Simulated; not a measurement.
SiSe (SMILES [Si][Se]): methods side by side

The species is SiSe (2 atoms), meant as a singlet with charge 0. As SMILES, `[Si][Se]`. The shape comes from GFN2-xTB, which is rough for such elements, and wasn't checked as a minimum.

| atom | x (Å) | y (Å) | z (Å) |
| --- | --- | --- | --- |
| Si | 0.0000 | 0.0000 | 0.0000 |
| Se | 0.0000 | 0.0000 | 2.1245 |

Quantity: the energy change with the Si1–Se2 bond stretched from 2.125 to 5.311 Å, in eV. The values are calculated.

```tsv
level	kind	program	value (eV)	less FCI/STO-3G	CPU time (all runs)
HF/STO-3G (restricted)	Hartree–Fock	unnamed code	8.65	+2.43	0.49 s
SVWN5/STO-3G (restricted)	LDA	unnamed code	9.41	+3.19	5.3 s
PBE/STO-3G (restricted)	GGA	unnamed code	9.05	+2.83	8.6 s
wB97M-V/STO-3G (restricted)	range-separated hybrid	unnamed code	10.10	+3.88	49 s
B2PLYP/STO-3G (restricted)	double hybrid	unnamed code	9.87	+3.65	11 s
RPA@PBE/STO-3G (restricted)	RPA	unnamed code	4.32	-1.90	12 s
CCSD(T)/STO-3G (unrestricted)	coupled cluster or CI	unnamed code	6.20	-0.02	3.2 s
FCI/STO-3G	exact in the basis	unnamed code	6.22	0.00	5.7 s
```

FCI/STO-3G is exact within its basis and frozen core, so for wave-function methods in that basis the difference is their error; functionals converge differently with the basis, so for them it is only a difference. Spin-restricted single references rise too steeply as a bond breaks. Perturbation and coupled-cluster corrections on them can overshoot downwards. All-electron rows without a relativistic Hamiltonian named are non-relativistic. The first shape isn't each level's own minimum. The values span 4.32 to 10.10 eV. Spin contamination of the reference (⟨S²⟩ at least 0.1 too high) touches CCSD(T)/STO-3G. All rows use very small basis sets, so even the best lies far from the true value. In the correlated wave-function rows the outer d shell of Se is correlated, in sets not made for it. CPU times are rough (shared hosts): they show what a rung costs within a factor of a few.

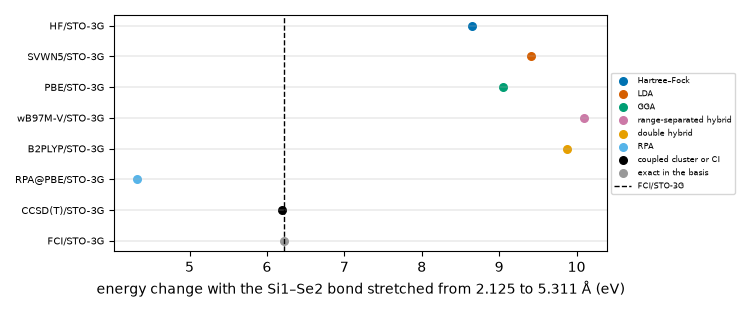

The values of the table, level by level.

Hardware for the timed runs behind this: one thread of Arm Neoverse V1. The machines were shared with other jobs. The program was a development build.
